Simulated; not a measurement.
```sh
dft run in.yaml --threads 2 --pin off --events-out ev --progress --plain --max-ram 4352MiB
```

```yaml
crystal:
  periodic: [false, false, false]
  atoms:
    - {symbol: F, position_ang: [-0.338204, -2.253144, 0.156426]}
    - {symbol: C, position_ang: [-0.194356, -1.106476, 0.647557]}
    - {symbol: F, position_ang: [0.218624, -1.162705, 1.832055]}
    - {symbol: Al, position_ang: [-0.601839, 0.713932, -0.401654]}
    - {symbol: H, position_ang: [0.730210, 1.120095, -1.101350]}
    - {symbol: H, position_ang: [-2.099484, 1.047391, -0.128211]}
basis:
  gaussian: {orbitals: def2-TZVPP}
total_charge: 1
hamiltonian: {xc: pbe0, dispersion: d4}
output: {orbitals: {seedname: orbitals}}
```

Describe the molecule in this file.

The species is CH₂AlF₂⁺. This geometry has C2v symmetry. Coordination: 1 C trigonal planar; 1 Al trigonal planar.

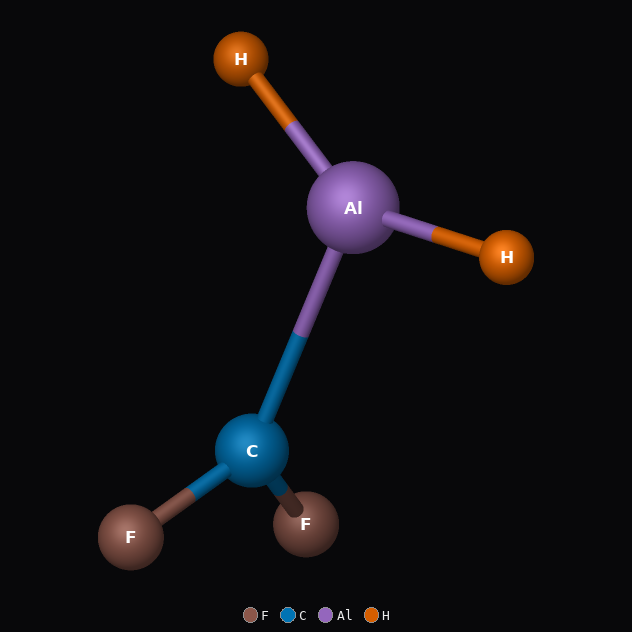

Timing: the PBE0-D4/def2-TZVPP run behind this (6 atoms in its input) needed 1.6 s of wall time on 2 threads of Intel Xeon Platinum 8488C. The host was shared with other jobs. The program was a development build.
